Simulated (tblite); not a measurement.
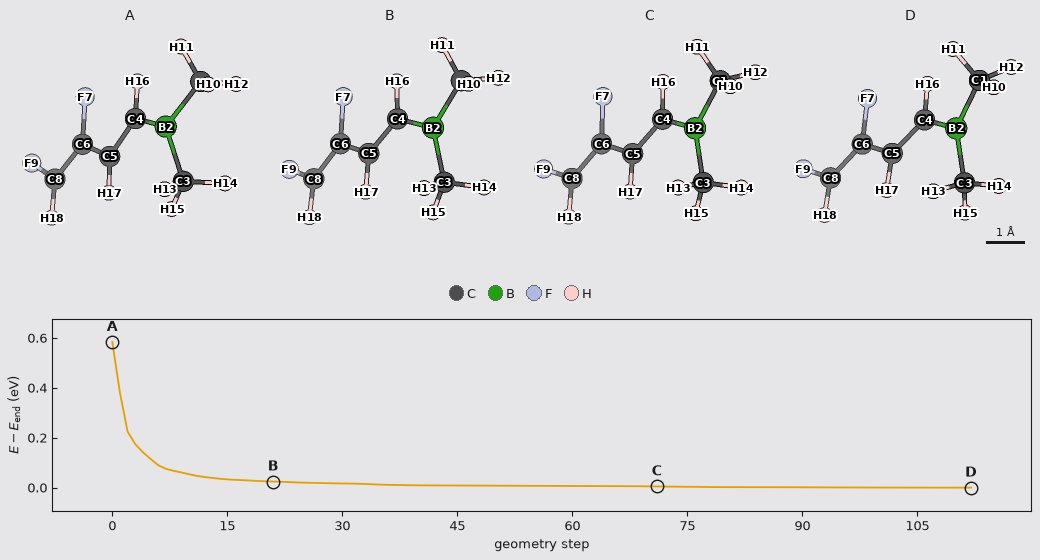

Frames of a relaxation of C6H9BF2, marked on the history of the run. The picture is a ball-and-stick view, seen from a free direction.

The calculation used tblite, GFN2-xTB geometry optimisation, gas phase. 

Q: What happens along the run?

A: The energy falls by 0.584 eV in 112 geometry steps. H12 moves most after the best rigid fit: 0.47 Å. By element the largest moves are H 0.47 Å, B 0.32 Å, F 0.30 Å, C 0.28 Å. Among the contacts that change: C3–H14 1.118 → 1.087 Å, C1–H10 1.111 → 1.087 Å, C8–F9 1.359 → 1.337 Å, C5–C6 1.463 → 1.445 Å. Among the angles between lasting bonds that change: F9–C8–H18 122.7° → 113.2°, C6–C5–H17 123.5° → 114.6°, C4–C5–C6 116.2° → 124.2°. Among other motions, groups turn about C1–B2 by about 25°. From step 0 to 21: B2 moves most (0.22 Å), energy −0.559 eV. From step 21 to 71: H16 moves most (0.20 Å), energy −0.020 eV. From step 71 to 112: H atoms move most (0.26 Å), energy −0.005 eV.

The GFN2-xTB geometry optimisation behind this (18 atoms in its input) took 1.1 s on one thread of Arm Neoverse N1, with a peak memory of 0.18 GiB. The host was shared with other jobs, which can slow a run.
